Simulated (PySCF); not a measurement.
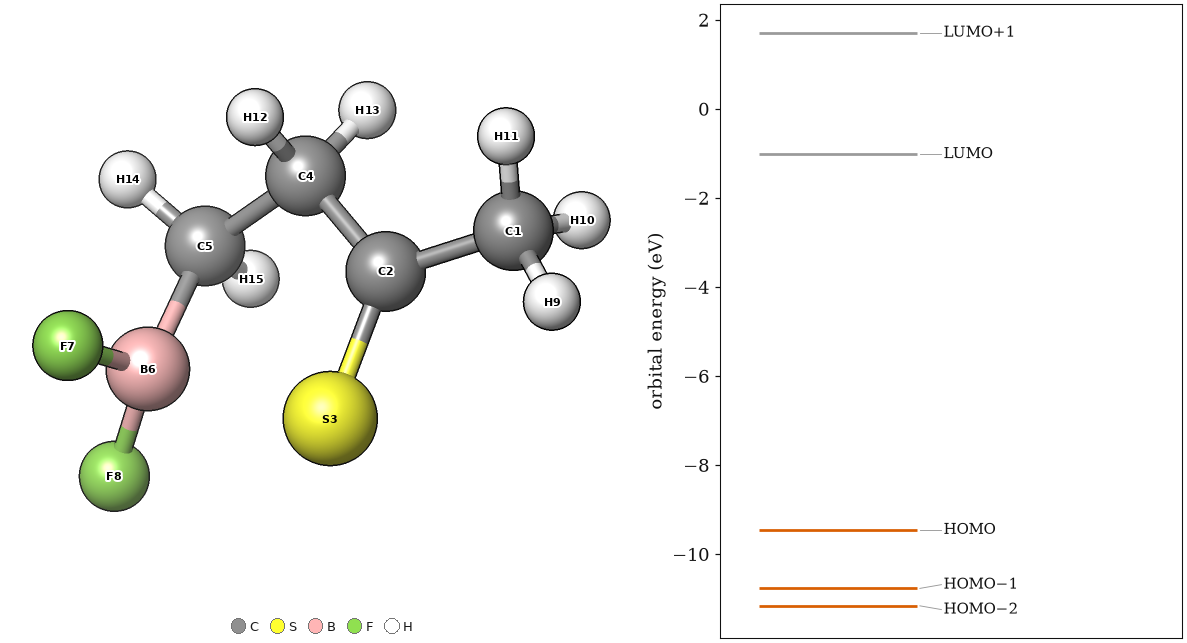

C₄H₇BF₂S, SMILES CC(=S)CCB(F)F. Kohn-Sham orbital energies near the frontier, ωB97X-D/def2-SVPD with PySCF, at a GFN2-xTB geometry (no frequency check), isolated molecule; empty levels in grey, levels within 0.03 eV side by side.

### Where do the frontier orbitals lie?

HOMO at −9.46 eV, LUMO at −1.02 eV, 8.44 eV apart.

### On which atoms do HOMO and LUMO mostly sit?

HOMO: S3 48 %, C5 14 %, B6 10 %. LUMO: C2 41 %, S3 35 %, C1 6 % (Löwdin shares).

### List the levels with the atoms that carry most of them (a dash for levels above zero or within 0.03 eV of another, where shares mean little).

```csv
orbital,energy (eV),Löwdin shares
LUMO+1,1.71,–
LUMO,−1.02,"C2 41 %, S3 35 %, C1 6 %"
HOMO,−9.46,"S3 48 %, C5 14 %, B6 10 %"
HOMO−1,−10.77,"S3 47 %, C2 23 %, C4 6 %"
HOMO−2,−11.17,"C5 20 %, S3 18 %, F8 13 %"
```

Note: the tight-binding geometry is rougher than a DFT one and adds to the error; one conformer of a flexible molecule; empty levels above zero depend strongly on the basis.

The TDDFT wB97X-D/def2-SVPD run behind this (15 atoms in its input) needed 2.2 min on one thread of Intel Xeon at 2.5 GHz, with a peak memory of 0.96 GiB. The host was shared with other jobs, which can slow a run.
